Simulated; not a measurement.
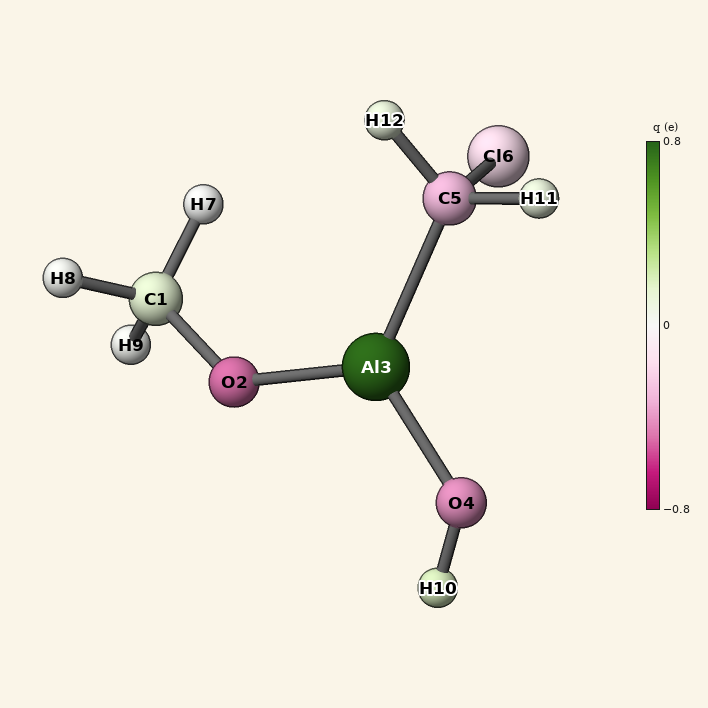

Atoms are coloured by their Mulliken charges. The geometry was computed by an optimisation with PBE-D4/def2-SVP. No frequency run is at hand to confirm it as a minimum. Properties computed with RKS PBE-D4/def2-SVP.

Question: Which atom carries the highest charge (most positive or least negative)?

Answer: Al3 (0.76 e).

Question: And the lowest?

Answer: O2 (−0.48 e).

Give the Mulliken charges atom by atom.

```tsv
atom	value (e)
C1	0.14
O2	−0.48
Al3	0.76
O4	−0.41
C5	−0.30
Cl6	−0.16
H7	0.01
H8	0.02
H9	0.02
H10	0.19
H11	0.11
H12	0.10
```

Mulliken values depend strongly on the basis set and can even reverse the polarity of a bond.

The run behind this (12 atoms in its input) took 41 s of wall time on 2 threads of AMD EPYC 7R13. The host was shared, and the program was a development build.
